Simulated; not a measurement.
Consider (BaO)1(AgBr)2 [001] superlattice, started as rocksalt type, space group I4/mmm.

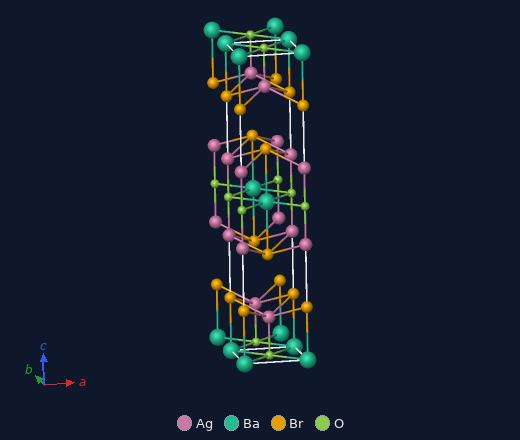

The structure (silver pink, barium teal, bromine orange, oxygen green). 1×2×1 conventional cells are drawn. Some periodic images of atoms are drawn too.

Symmetry: I4/mmm, No. 139, tetragonal system. Conventional cell: a = 3.810 Å, b = 3.810 Å, c = 18.576 Å, α = 90.00°, β = 90.00°, γ = 90.00°. Ag has 1 O at 2.31 Å and 4 Br at 2.83 Å nearest. Ba has 4 O at 2.69 Å and 2 Br at 3.19 Å nearest. Nearest to Br lie 4 Ag at 2.83 Å and 1 Ba at 3.19 Å. Nearest to O lie 2 Ag at 2.31 Å and 4 Ba at 2.69 Å. Farther neighbours and most contacts between anions are not listed.

```cif
data_structure
_symmetry_space_group_name_H-M 'P 1'
_symmetry_Int_Tables_number 1
_cell_length_a 3.8103
_cell_length_b 3.8103
_cell_length_c 9.6707
_cell_angle_alpha 101.362
_cell_angle_beta 78.638
_cell_angle_gamma 90.000
_cell_volume 134.84
loop_
_atom_site_label
_atom_site_type_symbol
_atom_site_fract_x
_atom_site_fract_y
_atom_site_fract_z
_atom_site_occupancy
Ag1 Ag 0.37540 0.62460 0.24919 1
Ag2 Ag 0.62460 0.37540 0.75081 1
Ba3 Ba 0.00000 0.00000 0.00000 1
Br4 Br 0.82810 0.17190 0.34380 1
Br5 Br 0.17190 0.82810 0.65620 1
O6 O 0.50000 0.50000 0.00000 1
```

Method: DFT PBEsol, scalar-relativistic, plane waves, PAW. Settings: cutoff 420 eV, 8×8×8 k-mesh, fixed occupations. With the field response the log warns that the k mesh is coarse for the force constants too, so the frequencies may not be converged. Spin-orbit coupling is left out, which can matter for the heavy elements here. The starting cell was built on a prototype and not taken from a measurement, so the phase need not exist.

Activity x (w_L - w)^4 (n + 1)/w, 532 nm, 300 K; the tensors are static ones, while 532 nm light lies above the computed direct gap, where resonance would change the heights; modes without the macroscopic field alone.

Give the Raman spectrum at this level of theory.

6 atoms give 15 optical modes at Γ; symmetry groups them and decides which can show, and 4 distinct lines are stronger than 1 % of the strongest. The crystal has an inversion centre, so only even (g) modes are Raman active. The Raman spectrum is led by the line at 126 cm⁻¹ (A1g), followed by 86 (A1g) and 41 (Eg).

Raman lines, with heights relative to the strongest:

```tsv
position (cm⁻¹)	label	relative intensity
41	Eg	50
59	Eu	0.0
80	A2u	0.0
84	Eu	0.0
86	A1g	68
89	Eg	1.2
126	A1g	100
136	A2u	0.0
183	Eu	0.0
345	A2u	0.0
```

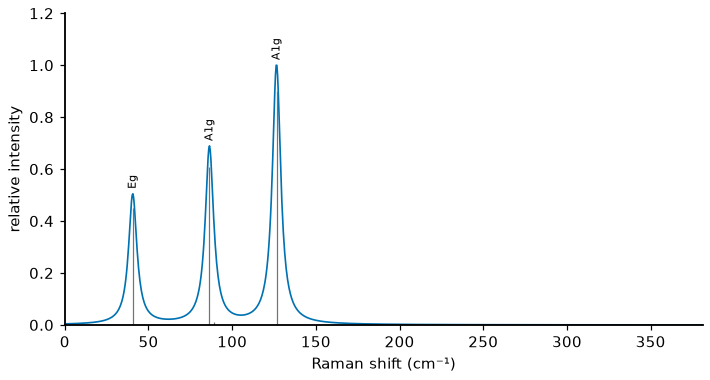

The Raman spectrum, broadened with Lorentzians of width 6 cm⁻¹; bars mark the lines.

Run time: 56 min on 4 threads of Arm Neoverse N1, shared host (DFPT phonons and Raman tensors, PBEsol, BaAg2Br2O, 6 atoms, k-mesh 8×8×8, cutoff 420 eV).

[Logs are printed without paths, hosts, clocks, repeated set-up lines and the standing remarks that a program may print on its own settings, such as how far it seeks lower states.]

[Hosts, paths, dates, database ids (printed as entryN), source tags and the programs' standing remarks are cut or masked in the printed files.]
